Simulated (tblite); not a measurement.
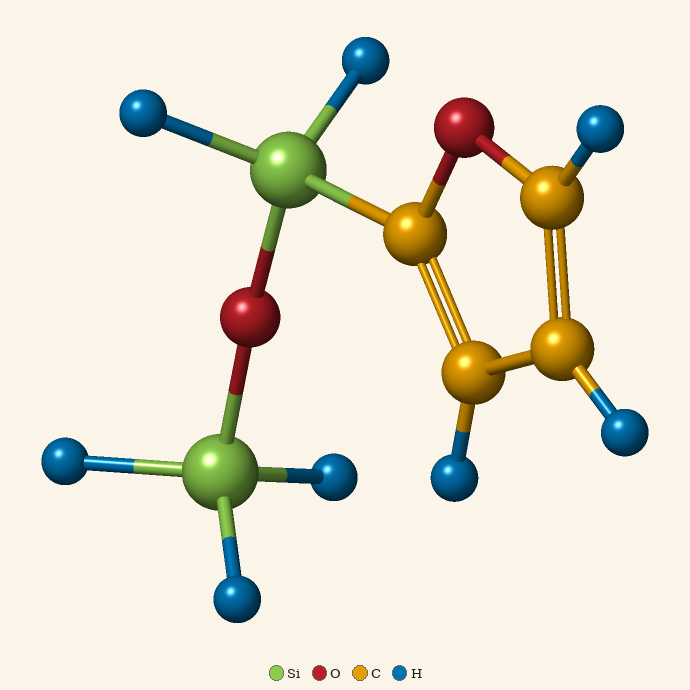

Figure made from data computed with tblite.

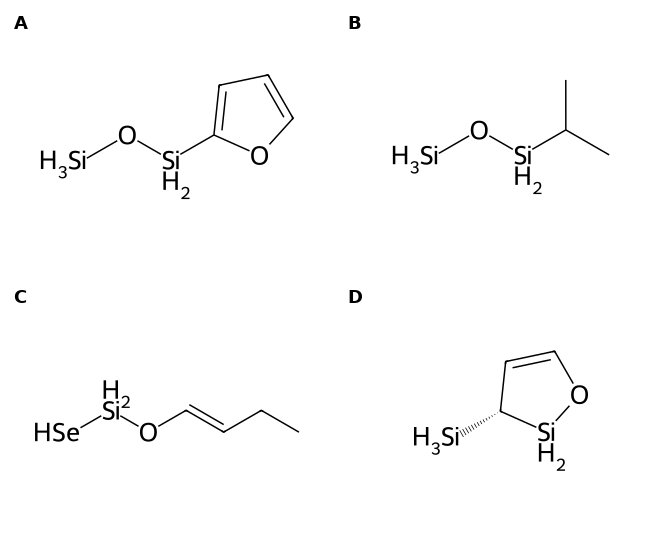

### The first picture shows one of the molecules drawn in the second. Which?

A, `[SiH3]O[SiH2]c1ccco1`.

Cost: 4 timed runs behind this (inputs of 14 to 18 atoms) needed 0.69 to 1.1 s of wall time each, on one thread of Arm Neoverse N1. The hosts were shared with other jobs.
